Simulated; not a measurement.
# La2S3: a trial structure relaxed, part 2 of 3

The task: take a trial cell of La2S3 to zero force and stress.

DFT PBE, scalar-relativistic, plane waves, PAW.

## Step 3: Rough relaxation on the coarse mesh

Changes to input.yaml since step 2:

```diff
@@ -24 +24,6 @@
   eigenvalues: true
+relax:
+  adjacent_minimum: "off"
+  f_tol: 0.04
+  max_steps: 70
+  cell: { stress_tol: 0.4 }
```

Started as:

```console
> dft run input.yaml --threads 1 --pin off --max-ram 2560MiB --backend cpu --events-out ev --progress --plain --runs-dir out
```

Standard output:

```text
Warning: RAYON_NUM_THREADS=1 ignored (pool sized by the plan → 1); use --threads N
Engine: dft, aarch64-unknown-linux-gnu
Pseudopotentials: kind: paw
Pseudopotential: La, paw, valence charge 11, recommended cutoff 420 eV (normal), La.paw
Pseudopotential: S, paw, valence charge 6, recommended cutoff 420 eV (normal), S.paw
Functional definition: PBE
  parameter kappa = 0.804
  parameter beta = 0.06672455060314922
  exchange = pbe_x(kappa = kappa, mu = beta*pi^2/3)
  correlation = pbe_c(beta = beta)
Crystal: 5 atoms, lattice volume = 157.594 Å³
Basis set: ecut = 420 eV, 3085 PW (Γ), exchange–correlation on 90×90×80 points (8 copies of the dense FFT grid, shifted against one another)
Bands: 25, of which v1, the nominal top of the filled ones, is band 20 counted from 1 (19 counted from 0)
Symmetry: 8 space group operations
Space group: Fmmm (ITA 69), of the structure as read, at distance tolerance 5.4e-5 Å
k-points: 18 of 64
Non-local potential: La, projectors of the file, l = 0: 3, l = 1: 2, l = 2: 2, l = 3: 3
Non-local potential: S, projectors of the file, l = 0: 2, l = 1: 2, l = 2: 2
PAW form: soft (Blöchl's): semilocal exchange-correlation on the pseudo side does not see the compensation charge
PAW one-centre angular grid: La, 590 points (default); XC on 64 Gauss nodes
PAW one-centre angular grid: S, 110 points (default); XC on 64 Gauss nodes
Initial density: superposition of atomic densities (neutral atoms: chi_scale 0, normalization atom), corrected by the library's trained network
Initial wavefunctions: pseudopotential atomic-orbital guess
Functional: x = pbe(κ = 0.804, μ = 0.2195149727645171), c = pbe(β = 0.06672455060314922)
SCF iter   1: F=—  HF=-15202.005563 eV  |F-HF|=—  |Δ(HF+E_count)|=         —  Δρ=8.83e-3  dr2=1.82e-1  ethr=1.77e-3  ⟨swp⟩=7.5  Hψ=2491  notcnv=0
preconditioner: auto → LDOS  [metal: Δε(μ)=0.012 eV  Ē_g=8.262 eV  σ=0.100 eV  W_gap=0.07  n_scr=26 (ndim 8)  ℏωp=16.2 eV  f_vac=0.055  D(μ)=8.49/eV (n_scr^D=74)  β→1.0]
SCF iter   2: F=—  HF=-15202.005609 eV  |F-HF|=—  |Δ(HF+E_count)|=   4.66e-5  Δρ=3.58e-3  dr2=2.17e-2  ethr=4.54e-4  ⟨swp⟩=3.8  Hψ=1082  notcnv=0  defer=2
SCF iter   3: F=—  HF=-15202.007000 eV  |F-HF|=—  |Δ(HF+E_count)|=   1.39e-3  Δρ=1.91e-3  dr2=9.75e-3  ethr=5.42e-5  ⟨swp⟩=3.1  Hψ=934  notcnv=0  defer=2
SCF iter   4: F=—  HF=-15202.005647 eV  |F-HF|=—  |Δ(HF+E_count)|=   1.35e-3  Δρ=7.26e-4  dr2=1.58e-3  ethr=2.44e-5  ⟨swp⟩=2.8  Hψ=863  notcnv=0  defer=2
SCF iter   5: F=—  HF=-15202.005752 eV  |F-HF|=—  |Δ(HF+E_count)|=   1.05e-4  Δρ=2.77e-4  dr2=2.75e-4  ethr=3.95e-6  ⟨swp⟩=2.5  Hψ=746  notcnv=0  defer=2
SCF iter   6: F=—  HF=-15202.005745 eV  |F-HF|=—  |Δ(HF+E_count)|=   6.18e-6  Δρ=7.34e-5  dr2=1.10e-5  ethr=6.88e-7  ⟨swp⟩=2.1  Hψ=708  notcnv=0  defer=2
SCF iter   7: F=—  HF=-15202.005807 eV  |F-HF|=—  |Δ(HF+E_count)|=   6.21e-5  Δρ=2.42e-5  dr2=2.35e-6  ethr=2.75e-8  ⟨swp⟩=2.2  Hψ=782  notcnv=0  defer=2
SCF iter   8: F=—  HF=-15202.005807 eV  |F-HF|=—  |Δ(HF+E_count)|=   1.12e-8  Δρ=8.31e-6  dr2=2.23e-7  ethr=5.87e-9  ⟨swp⟩=2.0  Hψ=712  notcnv=0  defer=2
SCF iter   9: F=-15202.005808 eV  HF=-15202.005808 eV  |F-HF|=3.81e-9  |Δ(HF+E_count)|=   4.99e-8  Δρ=2.79e-6  dr2=2.10e-8  ethr=2.50e-10  ⟨swp⟩=8.3  Hψ=2086  notcnv=0
SCF 1 converged in 9 iterations: F = -15202.005808 eV  dr2 = 2.10e-8
relax step   1: F+E_penalty+E_count = -15202.00580752 eV  Δ(F+E_penalty+E_count) = +0.000e0 eV  max|allowed force component| = 3.863e0 eV/Å  Δτ_max = 0.0000 Å  P = +26.397 GPa  Ω = 157.594 Å³  (9 SCF iters, dr2 threshold 1.00e-7 eV, accepted)
[... from here on, the SCF cycles and remarks between the steps are left out ...]
relax step   2: F+E_penalty+E_count = -15204.91473242 eV  Δ(F+E_penalty+E_count) = -2.909e0 eV  max|allowed force component| = 4.541e-1 eV/Å  Δτ_max = 0.0596 Å  P = +15.811 GPa  Ω = 167.501 Å³  energy of the carried Pulay correction = -4.080e-4 eV  (9 SCF iters, dr2 threshold 5.00e-7 eV, accepted)
relax step   3: F+E_penalty+E_count = -15206.70310430 eV  Δ(F+E_penalty+E_count) = -1.788e0 eV  max|allowed force component| = 1.596e-1 eV/Å  Δτ_max = 0.0500 Å  P = +8.680 GPa  Ω = 178.327 Å³  energy of the carried Pulay correction = -8.264e-4 eV  (11 SCF iters, dr2 threshold 5.00e-7 eV, accepted)
relax step   4: F+E_penalty+E_count = -15207.78884016 eV  Δ(F+E_penalty+E_count) = -1.086e0 eV  max|allowed force component| = 6.831e-1 eV/Å  Δτ_max = 0.0392 Å  P = +4.073 GPa  Ω = 184.351 Å³  energy of the carried Pulay correction = -1.048e-3 eV  (10 SCF iters, dr2 threshold 5.00e-7 eV, accepted)
relax step   5: F+E_penalty+E_count = -15208.66279130 eV  Δ(F+E_penalty+E_count) = -8.740e-1 eV  max|allowed force component| = 1.101e0 eV/Å  Δτ_max = 0.0945 Å  P = +1.336 GPa  Ω = 187.004 Å³  energy of the carried Pulay correction = -1.143e-3 eV  (10 SCF iters, dr2 threshold 5.00e-7 eV, accepted)
relax step   6: F+E_penalty+E_count = -15209.63791391 eV  Δ(F+E_penalty+E_count) = -9.751e-1 eV  max|allowed force component| = 9.989e-1 eV/Å  Δτ_max = 0.1910 Å  P = +0.902 GPa  Ω = 181.240 Å³  energy of the carried Pulay correction = -9.345e-4 eV  (8 SCF iters, dr2 threshold 5.00e-7 eV, accepted)
relax step   7: F+E_penalty+E_count = -15210.21258081 eV  Δ(F+E_penalty+E_count) = -5.747e-1 eV  max|allowed force component| = 5.944e-1 eV/Å  Δτ_max = 0.1957 Å  P = +0.703 GPa  Ω = 181.229 Å³  energy of the carried Pulay correction = -9.341e-4 eV  (8 SCF iters, dr2 threshold 5.00e-7 eV, accepted)
relax step   8: F+E_penalty+E_count = -15210.32738315 eV  Δ(F+E_penalty+E_count) = -1.148e-1 eV  max|allowed force component| = 5.231e-1 eV/Å  Δτ_max = 0.1954 Å  P = +1.401 GPa  Ω = 190.594 Å³  energy of the carried Pulay correction = -1.269e-3 eV  (8 SCF iters, dr2 threshold 5.00e-7 eV, accepted)
relax step   9: F+E_penalty+E_count = -15210.48397719 eV  Δ(F+E_penalty+E_count) = -1.566e-1 eV  max|allowed force component| = 1.411e-1 eV/Å  Δτ_max = 0.0793 Å  P = +0.941 GPa  Ω = 204.623 Å³  energy of the carried Pulay correction = -1.740e-3 eV  (9 SCF iters, dr2 threshold 5.00e-7 eV, accepted)
relax step  10: F+E_penalty+E_count = -15210.67809901 eV  Δ(F+E_penalty+E_count) = -1.941e-1 eV  max|allowed force component| = 1.351e-1 eV/Å  Δτ_max = 0.1050 Å  P = +0.456 GPa  Ω = 225.401 Å³  energy of the carried Pulay correction = -2.374e-3 eV  (8 SCF iters, dr2 threshold 5.00e-7 eV, accepted)
relax step  11: F+E_penalty+E_count = -15210.90860449 eV  Δ(F+E_penalty+E_count) = -2.305e-1 eV  max|allowed force component| = 1.464e-2 eV/Å  Δτ_max = 0.1336 Å  P = +0.526 GPa  Ω = 246.968 Å³  energy of the carried Pulay correction = -2.966e-3 eV  (7 SCF iters, dr2 threshold 5.00e-7 eV, accepted)
relax step  12: F+E_penalty+E_count = -15211.11478714 eV  Δ(F+E_penalty+E_count) = -2.062e-1 eV  max|allowed force component| = 2.780e-1 eV/Å  Δτ_max = 0.1163 Å  P = +0.520 GPa  Ω = 267.890 Å³  energy of the carried Pulay correction = -3.485e-3 eV  (7 SCF iters, dr2 threshold 5.00e-7 eV, accepted)
relax step  13: F+E_penalty+E_count = -15211.27340396 eV  Δ(F+E_penalty+E_count) = -1.586e-1 eV  max|allowed force component| = 5.036e-1 eV/Å  Δτ_max = 0.0335 Å  P = +0.431 GPa  Ω = 284.203 Å³  energy of the carried Pulay correction = -3.857e-3 eV  (7 SCF iters, dr2 threshold 5.00e-7 eV, accepted)
relax step  14: F+E_penalty+E_count = -15211.37169444 eV  Δ(F+E_penalty+E_count) = -9.829e-2 eV  max|allowed force component| = 4.892e-1 eV/Å  Δτ_max = 0.1331 Å  P = +0.224 GPa  Ω = 305.209 Å³  energy of the carried Pulay correction = -4.299e-3 eV  (7 SCF iters, dr2 threshold 5.00e-7 eV, accepted)
relax step  15: F+E_penalty+E_count = -15211.42086735 eV  Δ(F+E_penalty+E_count) = -4.917e-2 eV  max|allowed force component| = 2.048e-2 eV/Å  Δτ_max = 0.0462 Å  P = -0.165 GPa  Ω = 317.818 Å³  energy of the carried Pulay correction = -4.547e-3 eV  (7 SCF iters, dr2 threshold 5.00e-7 eV, accepted)
relax step  16: F+E_penalty+E_count = -15211.42261657 eV  Δ(F+E_penalty+E_count) = -1.749e-3 eV  max|allowed force component| = 4.942e-3 eV/Å  Δτ_max = 0.0083 Å  P = +0.007 GPa  Ω = 316.573 Å³  energy of the carried Pulay correction = -4.523e-3 eV  (6 SCF iters, dr2 threshold 4.77e-7 eV, accepted)
relax step  17: F+E_penalty+E_count = -15212.08536021 eV  Δ(F+E_penalty+E_count) = -6.627e-1 eV  max|allowed force component| = 8.952e-3 eV/Å  Δτ_max = 0.0000 Å  P = +1.693 GPa  Ω = 316.573 Å³  stress off target by 2.69e0 GPa  SCF on the basis re-selected at this cell (its energy is not comparable with the rows above)  (8 SCF iters)
relax step  18: F+E_penalty+E_count = -15212.27402275 eV  Δ(F+E_penalty+E_count) = -1.887e-1 eV  max|allowed force component| = 1.219e-1 eV/Å  Δτ_max = 0.0601 Å  P = +0.860 GPa  Ω = 332.548 Å³  energy of the carried Pulay correction = -2.285e-4 eV  (7 SCF iters, dr2 threshold 5.00e-7 eV, accepted)
relax step  19: F+E_penalty+E_count = -15212.42489790 eV  Δ(F+E_penalty+E_count) = -1.509e-1 eV  max|allowed force component| = 1.539e-2 eV/Å  Δτ_max = 0.0457 Å  P = +0.470 GPa  Ω = 345.592 Å³  energy of the carried Pulay correction = -5.172e-4 eV  (7 SCF iters, dr2 threshold 5.00e-7 eV, accepted)
relax step  20: F+E_penalty+E_count = -15212.56412458 eV  Δ(F+E_penalty+E_count) = -1.392e-1 eV  max|allowed force component| = 2.247e-2 eV/Å  Δτ_max = 0.0523 Å  P = +0.382 GPa  Ω = 353.682 Å³  energy of the carried Pulay correction = -6.894e-4 eV  (7 SCF iters, dr2 threshold 5.00e-7 eV, accepted)
relax step  21: F+E_penalty+E_count = -15212.68208402 eV  Δ(F+E_penalty+E_count) = -1.180e-1 eV  max|allowed force component| = 6.596e-2 eV/Å  Δτ_max = 0.0477 Å  P = +0.254 GPa  Ω = 361.456 Å³  energy of the carried Pulay correction = -8.480e-4 eV  (7 SCF iters, dr2 threshold 5.00e-7 eV, accepted)
relax step  22: F+E_penalty+E_count = -15212.78098784 eV  Δ(F+E_penalty+E_count) = -9.890e-2 eV  max|allowed force component| = 6.706e-3 eV/Å  Δτ_max = 0.0421 Å  P = +0.172 GPa  Ω = 365.400 Å³  energy of the carried Pulay correction = -9.262e-4 eV  (7 SCF iters, dr2 threshold 5.00e-7 eV, accepted)
relax step  23: F+E_penalty+E_count = -15212.85168744 eV  Δ(F+E_penalty+E_count) = -7.070e-2 eV  max|allowed force component| = 6.165e-2 eV/Å  Δτ_max = 0.0389 Å  P = +0.101 GPa  Ω = 366.942 Å³  energy of the carried Pulay correction = -9.561e-4 eV  (7 SCF iters, dr2 threshold 5.00e-7 eV, accepted)
relax step  24: F+E_penalty+E_count = -15212.84611248 eV  Δ(F+E_penalty+E_count) = +5.575e-3 eV  max|allowed force component| = 8.395e-1 eV/Å  Δτ_max = 0.0649 Å  P = -0.130 GPa  Ω = 367.495 Å³  energy of the carried Pulay correction = -9.701e-4 eV  (8 SCF iters, dr2 threshold 5.00e-7 eV, rejected (line search))
relax step  25: F+E_penalty+E_count = -15212.87439096 eV  Δ(F+E_penalty+E_count) = -2.270e-2 eV  max|allowed force component| = 8.285e-2 eV/Å  Δτ_max = 0.0173 Å  P = +0.018 GPa  Ω = 365.996 Å³  energy of the carried Pulay correction = -9.390e-4 eV  (9 SCF iters, accepted)
relax step  26: F+E_penalty+E_count = -15212.89279362 eV  Δ(F+E_penalty+E_count) = -1.840e-2 eV  max|allowed force component| = 3.225e-2 eV/Å  Δτ_max = 0.0224 Å  P = -0.031 GPa  Ω = 362.528 Å³  energy of the carried Pulay correction = -8.728e-4 eV  (7 SCF iters, dr2 threshold 4.29e-7 eV, accepted)
relax step  27: F+E_penalty+E_count = -15212.91136402 eV  Δ(F+E_penalty+E_count) = -1.857e-2 eV  max|allowed force component| = 1.079e-1 eV/Å  Δτ_max = 0.0288 Å  P = -0.157 GPa  Ω = 353.031 Å³  energy of the carried Pulay correction = -6.855e-4 eV  (9 SCF iters, accepted)
relax step  28: F+E_penalty+E_count = -15212.92867671 eV  Δ(F+E_penalty+E_count) = -1.731e-2 eV  max|allowed force component| = 1.284e-1 eV/Å  Δτ_max = 0.0220 Å  P = -0.246 GPa  Ω = 337.534 Å³  energy of the carried Pulay correction = -3.588e-4 eV  (7 SCF iters, dr2 threshold 5.00e-7 eV, accepted)
relax step  29: F+E_penalty+E_count = -15212.95837762 eV  Δ(F+E_penalty+E_count) = -2.970e-2 eV  max|allowed force component| = 1.512e-2 eV/Å  Δτ_max = 0.0041 Å  P = -0.221 GPa  Ω = 321.762 Å³  energy of the carried Pulay correction = -9.129e-5 eV  (7 SCF iters, dr2 threshold 5.00e-7 eV, accepted)
relax step  30: F+E_penalty+E_count = -15212.98945596 eV  Δ(F+E_penalty+E_count) = -3.108e-2 eV  max|allowed force component| = 2.154e-2 eV/Å  Δτ_max = 0.0068 Å  P = -0.241 GPa  Ω = 306.430 Å³  energy of the carried Pulay correction = +2.275e-5 eV  (7 SCF iters, dr2 threshold 4.02e-7 eV, accepted)
relax step  31: F+E_penalty+E_count = -15213.01845210 eV  Δ(F+E_penalty+E_count) = -2.900e-2 eV  max|allowed force component| = 2.920e-2 eV/Å  Δτ_max = 0.0066 Å  P = -0.238 GPa  Ω = 291.035 Å³  energy of the carried Pulay correction = +6.519e-5 eV  (7 SCF iters, dr2 threshold 4.90e-7 eV, accepted)
relax step  32: F+E_penalty+E_count = -15213.04296385 eV  Δ(F+E_penalty+E_count) = -2.451e-2 eV  max|allowed force component| = 6.054e-2 eV/Å  Δτ_max = 0.0037 Å  P = -0.055 GPa  Ω = 275.680 Å³  energy of the carried Pulay correction = +7.408e-5 eV  (7 SCF iters, dr2 threshold 5.00e-7 eV, accepted)
relax step  33: F+E_penalty+E_count = -15213.04320141 eV  Δ(F+E_penalty+E_count) = -2.376e-4 eV  max|allowed force component| = 1.110e-1 eV/Å  Δτ_max = 0.0045 Å  P = +0.015 GPa  Ω = 267.112 Å³  energy of the carried Pulay correction = +7.170e-5 eV  (7 SCF iters, dr2 threshold 2.29e-7 eV, accepted)
relax step  34: F+E_penalty+E_count = -15213.04463413 eV  Δ(F+E_penalty+E_count) = -1.433e-3 eV  max|allowed force component| = 1.621e-2 eV/Å  Δτ_max = 0.0098 Å  P = +0.029 GPa  Ω = 273.113 Å³  energy of the carried Pulay correction = +7.292e-5 eV  (6 SCF iters, dr2 threshold 5.00e-7 eV, accepted)
relax step  35: F+E_penalty+E_count = -15213.11538734 eV  Δ(F+E_penalty+E_count) = -7.075e-2 eV  max|allowed force component| = 2.984e-2 eV/Å  Δτ_max = 0.0000 Å  P = +0.297 GPa  Ω = 273.113 Å³  stress off target by 8.74e-1 GPa  SCF on the basis re-selected at this cell (its energy is not comparable with the rows above)  (6 SCF iters)
relax step  36: F+E_penalty+E_count = -15213.11887542 eV  Δ(F+E_penalty+E_count) = -3.488e-3 eV  max|allowed force component| = 1.903e-1 eV/Å  Δτ_max = 0.0027 Å  P = -0.438 GPa  Ω = 275.264 Å³  energy of the carried Pulay correction = -2.933e-5 eV  (7 SCF iters, dr2 threshold 5.00e-7 eV, accepted)
relax step  37: F+E_penalty+E_count = -15213.13209275 eV  Δ(F+E_penalty+E_count) = -1.322e-2 eV  max|allowed force component| = 5.929e-2 eV/Å  Δτ_max = 0.0206 Å  P = -0.051 GPa  Ω = 271.978 Å³  energy of the carried Pulay correction = +7.244e-6 eV  (7 SCF iters, dr2 threshold 5.00e-7 eV, accepted)
relax step  38: F+E_penalty+E_count = -15213.13277191 eV  Δ(F+E_penalty+E_count) = -6.792e-4 eV  max|allowed force component| = 4.969e-3 eV/Å  Δτ_max = 0.0032 Å  P = -0.005 GPa  Ω = 270.841 Å³  energy of the carried Pulay correction = +1.755e-5 eV  (5 SCF iters, dr2 threshold 2.20e-7 eV, accepted)
relax step  39: F+E_penalty+E_count = -15213.13275305 eV  Δ(F+E_penalty+E_count) = +1.886e-5 eV  max|allowed force component| = 4.853e-3 eV/Å  Δτ_max = 0.0000 Å  P = -0.004 GPa  Ω = 270.841 Å³  stress off target by 2.26e-2 GPa  SCF on the basis re-selected at this cell (its energy is not comparable with the rows above)  (4 SCF iters)
basis re-selected at this cell: Δ(F+E_penalty+E_count) = +1.886e-5 eV, ΔP = +0.000 GPa vs the last step (what re-selecting the basis moved, of the pressure what is left beyond the Pulay correction that the steps carried, after the strain that the cell walked since its last selection, with what the two solves' SCF thresholds leave and, on support functions, any second-order correction that the steps lacked; it is no measure of the basis error at this ecutwfc). This SCF's stress stands 2.26e-2 GPa from its target on what of the cell is left free (relax.cell.stress_tol is 4.00e-1 GPa) and its largest allowed force component is 4.85e-3 eV/Å (relax.f_tol is 4.00e-2 eV/Å): within both
SCF converged after 4 iterations
Free energy (F): -15213.132753 eV
Harris-Foulkes:  -15213.132753 eV  (|F-HF|=1.57e-9)
Internal energy: -15213.132753 eV  (E = F + TS)
E sigma→0 (E₀):  -15213.132753 eV
Fermi energy:    2.324773 eV
--- Per-component energies (eV) ---
  E_band       = -346.619145
  E_kinetic    = 701.918559
  E_local      = -2453.838827  (includes V_loc(G=0)·N_el)
  E_nonlocal   = 279.716388
  E_hartree    = 912.417057
  E_xc         = -568.135303
  E_vxc        = -554.376959  (∫ρ·V_xc dr)
  E_paw        = -12636.327897  (= ΣΔE_a)
  E_vpaw       = -144.872302  (= ΣTr[D̂ρ^β])
  E_aug_tail   = 0.000005  (compensation charges beyond the density's cutoff)
  E_ewald      = -1448.882734
  E_smearing   = -0.000000  (= −TS)
  E_closure    = 0.000000  (closes the sum)
  Σ components = -15213.132753   (vs F -15213.132753, Δ=0.00e0)
--- Forces (eV/Å), atoms counted from 1 ---
  atom   1  La    -0.00000000     0.00000000    -0.00485266
  atom   2  La     0.00000000    -0.00000000     0.00485266
  atom   3  S     -0.00000000    -0.00000000    -0.00000000
  atom   4  S      0.00000000    -0.00000000     0.00000000
  atom   5  S      0.00000000     0.00000000    -0.00000000
  max |Σ_I F_I| component: 1.73e-18 eV/Å
--- Stress (GPa, compression-positive) ---
        0.022648       0.000000       0.000000
        0.000000      -0.016068      -0.000000
        0.000000      -0.000000      -0.019667
  P = ⅓ Tr σ = -0.0044 GPa (-0.044 kbar)
--- Band table (eV; the first three rows and the last of 18) ---
  k-point 0: bands = ["-30.6166", "-30.6104", "-14.7011", "-14.6275", "-14.4847", "-14.4628", "-14.4298", "-14.4158", "-9.4076", "-8.6175", "-8.4506", "-0.9150", "-0.6639", "-0.5435", "-0.5422", "0.4764", "0.8298", "0.9543", "1.0804", "1.5850", "3.0645", "3.5977", "3.8617", "4.0111", "4.1216"]
  k-point 1: bands = ["-30.6156", "-30.6112", "-14.6886", "-14.6191", "-14.4845", "-14.4672", "-14.4555", "-14.4209", "-9.2957", "-8.7101", "-8.4735", "-0.8313", "-0.4870", "-0.4197", "-0.3822", "0.4132", "0.6126", "0.7698", "0.9378", "1.0988", "3.5710", "3.6607", "4.0327", "4.1042", "4.1157"]
  k-point 2: bands = ["-30.6140", "-30.6126", "-14.6780", "-14.5998", "-14.4960", "-14.4780", "-14.4745", "-14.4235", "-9.1019", "-8.8947", "-8.4862", "-0.7848", "-0.3139", "-0.0864", "0.1375", "0.2024", "0.2486", "0.3993", "0.5753", "0.9125", "3.9007", "3.9971", "4.0458", "4.0865", "4.1106"]
  k-point 17: bands = ["-30.6152", "-30.6118", "-14.6293", "-14.5736", "-14.5567", "-14.4869", "-14.4606", "-14.4277", "-9.1698", "-8.7106", "-8.6193", "-0.6748", "-0.6654", "-0.3629", "-0.1714", "0.1626", "0.4910", "0.6513", "0.9284", "1.4875", "3.2103", "3.9257", "3.9380", "3.9613", "4.1307"]
--- Relaxed structure (36 steps of the walk, 35 accepted, 3 SCFs on fresh bases) ---
  F+E_penalty+E_count = -15213.13275305 eV   max|allowed force component| = 4.853e-3 eV/Å   (the final SCF, on the basis selected at the relaxed cell)
  cell:  # Å, volume = 270.8408 Å³
    - [-2.326149055384075e-16, 3.7206986018179675, 8.450960126459783]
    - [4.306789197192535, -2.096996588417948e-32, 8.450960126459783]
    - [4.306789197192535, 3.7206986018179675, -2.0176665527695475e-16]
  atoms:
    - { symbol: La, position: [0.15749682870643206, 0.15749682870643206, 0.842503171293568] }
    - { symbol: La, position: [0.8425031712935679, 0.8425031712935679, 0.1574968287064321] }
    - { symbol: S, position: [-5.264828867927203e-19, -5.26482886792729e-19, 5.264828867927211e-19] }
    - { symbol: S, position: [0.5, 0.0, 0.5] }
    - { symbol: S, position: [0.0, 0.5, 0.0] }
```

Wall time 5.3 min (1 thread of Arm Neoverse V2, shared host); peak memory 0.56 GiB.

Step by step:

| step | energy from step 1 (eV/cell) | largest force component (eV/Å) | pressure (GPa) | volume (Å³) |
| --- | --- | --- | --- | --- |
| 1 | 0.0000 | 3.8634 | 26.40 | 157.59 |
| 2 | -2.9089 | 0.4541 | 15.81 | 167.50 |
| 3 | -4.6973 | 0.1596 | 8.68 | 178.33 |
| 4 | -5.7830 | 0.6831 | 4.07 | 184.35 |
| 5 | -6.6570 | 1.1006 | 1.34 | 187.00 |
| 6 | -7.6321 | 0.9989 | 0.90 | 181.24 |
| 7 | -8.2068 | 0.5944 | 0.70 | 181.23 |
| 8 | -8.3216 | 0.5231 | 1.40 | 190.59 |
| 9 | -8.4782 | 0.1411 | 0.94 | 204.62 |
| 10 | -8.6723 | 0.1351 | 0.46 | 225.40 |
| 11 | -8.9028 | 0.0146 | 0.53 | 246.97 |
| 12 | -9.1090 | 0.2780 | 0.52 | 267.89 |
| 13 | -9.2676 | 0.5036 | 0.43 | 284.20 |
| 14 | -9.3659 | 0.4892 | 0.22 | 305.21 |
| 15 | -9.4151 | 0.0205 | -0.16 | 317.82 |
| 16 | -9.4168 | 0.0049 | 0.01 | 316.57 |
| 17 | -10.0796 | 0.0090 | 1.69 | 316.57 |
| 18 | -10.2682 | 0.1219 | 0.86 | 332.55 |
| 19 | -10.4191 | 0.0154 | 0.47 | 345.59 |
| 20 | -10.5583 | 0.0225 | 0.38 | 353.68 |
| 21 | -10.6763 | 0.0660 | 0.25 | 361.46 |
| 22 | -10.7752 | 0.0067 | 0.17 | 365.40 |
| 23 | -10.8459 | 0.0617 | 0.10 | 366.94 |
| 24 | -10.8403 | 0.8395 | -0.13 | 367.49 |
| 25 | -10.8686 | 0.0828 | 0.02 | 366.00 |
| 26 | -10.8870 | 0.0322 | -0.03 | 362.53 |
| 27 | -10.9056 | 0.1079 | -0.16 | 353.03 |
| 28 | -10.9229 | 0.1284 | -0.25 | 337.53 |
| 29 | -10.9526 | 0.0151 | -0.22 | 321.76 |
| 30 | -10.9836 | 0.0215 | -0.24 | 306.43 |
| 31 | -11.0126 | 0.0292 | -0.24 | 291.03 |
| 32 | -11.0372 | 0.0605 | -0.05 | 275.68 |
| 33 | -11.0374 | 0.1110 | 0.02 | 267.11 |
| 34 | -11.0388 | 0.0162 | 0.03 | 273.11 |
| 35 | -11.1096 | 0.0298 | 0.30 | 273.11 |
| 36 | -11.1131 | 0.1903 | -0.44 | 275.26 |
| 37 | -11.1263 | 0.0593 | -0.05 | 271.98 |
| 38 | -11.1270 | 0.0050 | 0.00 | 270.84 |
| 39 | -11.1269 | 0.0049 | 0.00 | 270.84 |

Step 1 is the start. Steps 17, 35, 39 each repeat the geometry before them on a plane-wave basis chosen anew, so the energy can jump there without any move. Step 24 was tried and not accepted.

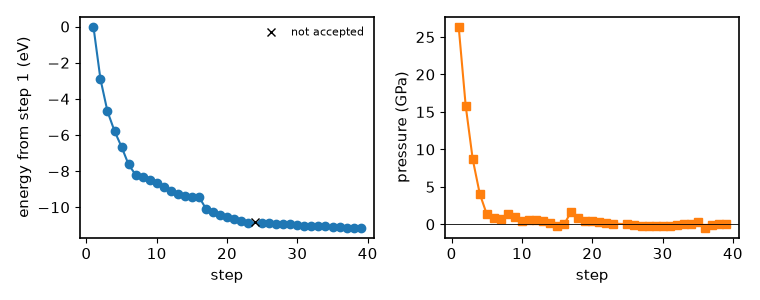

Energy and pressure along the relaxation.

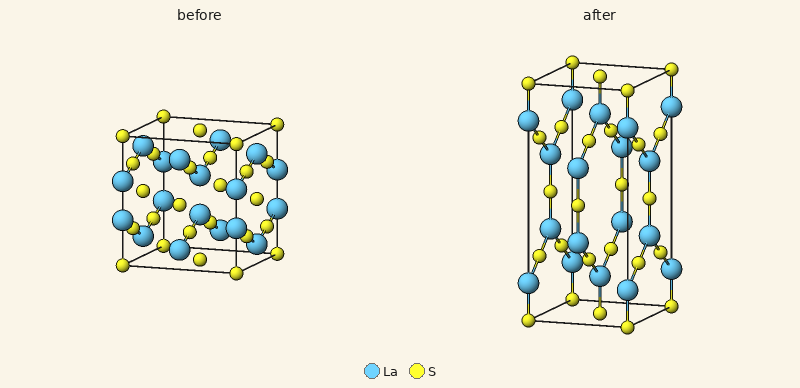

The structure before (left) and after (right) the relaxation, drawn at the same scale.

Lengths and angles in the start's conventional setting:

|  | before | after | change |
| --- | --- | --- | --- |
| a (Å) | 8.002 | 8.614 | +7.6 % |
| b (Å) | 8.538 | 7.441 | -12.8 % |
| c (Å) | 9.226 | 16.902 | +83.2 % |
| volume (Å³/atom) | 31.52 | 54.17 | +71.9 % |
| shortest distance (Å) | 2.199 | 2.661 | +21.0 % |
| space group (0.01 Å) | Fmmm | Fmmm | same |

The end holds layers, chains or molecules that no bond joins, and this functional has no dispersion term, so the space between them comes out too large.

Forces and stress were held to the start's 8 operations: a distortion of lower symmetry was not tested.

(Continued in part 3 of 3.)
